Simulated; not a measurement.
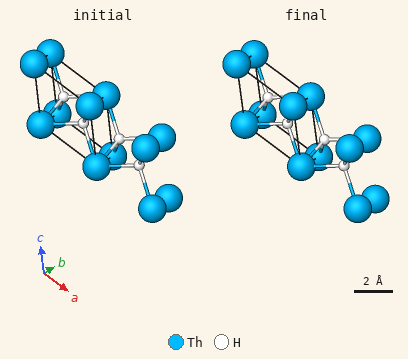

The structure of solid ThH2 (built on the ThH2 type) before (left) and after (right) a relaxation, at one scale.

A ball-and-stick model of the cell of the calculation, repeated 2 × 1 × 1 with one cell outlined, seen slightly off an axis.

Case: volume × 1.040.

Theory: DFT HSE06, scalar-relativistic, plane waves, PAW. Set-up: plane-wave cutoff 420 eV; k-point mesh 8 × 8 × 8; occupations gaussian; smearing width 0.05 eV; no spin polarisation; cell relaxed at fixed volume; force threshold 0.01 eV/Å; at most 40 steps.

> Summarise the run.

No atom moves by more than 0.005 Å relative to the cell. The drawn cell changes at constant volume: a = b = c 3.814 → 3.828 Å (+0.4 %), α 114.8° → 116.0°, β 114.8° → 116.0°, γ 99.3° → 97.1°. Among the contacts that change: H–Th 2.397 → 2.392 Å. Bond angles that change, for instance: Th–H–Th 118.0° → 116.0°. The space group stays I4/mmm (No. 139). Over 6 accepted moves (8 points after the start) the energy falls by 0.5 meV per atom. All forces vanish by symmetry, so only the cell relaxes. Pressure: −3.42 GPa at the start and −3.05 GPa at the end. The SCF was repeated twice at an unchanged geometry on a basis and grid sized afresh for the cell, which shifted the energy by less than 0.05 meV per atom at most.

The HSE06 fixed-volume relaxation behind this (3 atoms in its input) took 7.6 min of wall time on 4 threads of Arm Neoverse N1, with a peak memory of 2.6 GiB. The command was `dft run input.yaml --threads 4 --pin off --max-ram 8192MiB --backend cpu --events-out ev --progress --plain --runs-dir out`. The host was shared with other jobs. The program was a development build.
